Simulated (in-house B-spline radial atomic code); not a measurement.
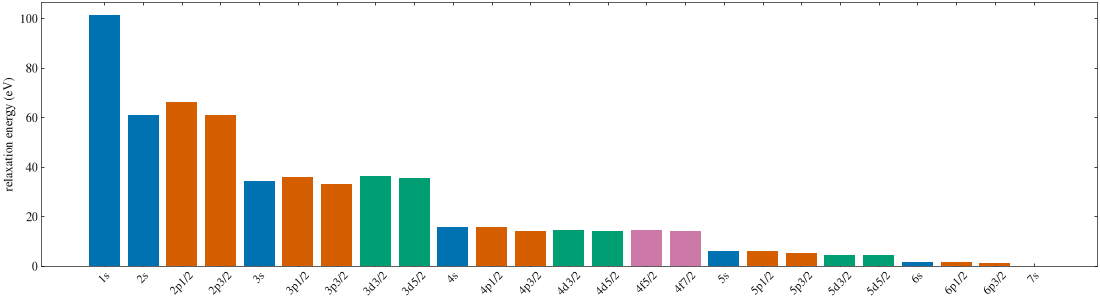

System: a free Ra atom, configuration [Rn] 7s2. Level of theory: Dirac-Hartree-Fock, average of configuration, Fermi nucleus, basis-set limit. Computed with an in-house B-spline radial code. One electron is taken from each of the shells shown in turn, and the ion is relaxed; bars are coloured by l. The plot shows the relaxation energy, Koopmans' value −ε less the difference of self-consistent energies.

Read the relaxation energies.

Among the shells shown the largest bar is that of 1s. 1s: −ε = 104.6 keV, relaxed 104.5 keV, relaxation 101.3 eV; 2s: −ε = 19.39 keV, relaxed 19.33 keV, relaxation 60.9 eV; 2p1/2: −ε = 18.64 keV, relaxed 18.58 keV, relaxation 66.4 eV; 2p3/2: −ε = 15.56 keV, relaxed 15.50 keV, relaxation 61.1 eV; 3s: −ε = 4889 eV, relaxed 4855 eV, relaxation 34.4 eV; 3p1/2: −ε = 4551 eV, relaxed 4515 eV, relaxation 35.9 eV; 3p3/2: −ε = 3842 eV, relaxed 3809 eV, relaxation 33.0 eV; 3d3/2: −ε = 3301 eV, relaxed 3265 eV, relaxation 36.5 eV.

Cost: 26 timed runs behind this took 2.5 to 3.2 s of wall time each (median 2.8 s), on one thread (processor not recorded).
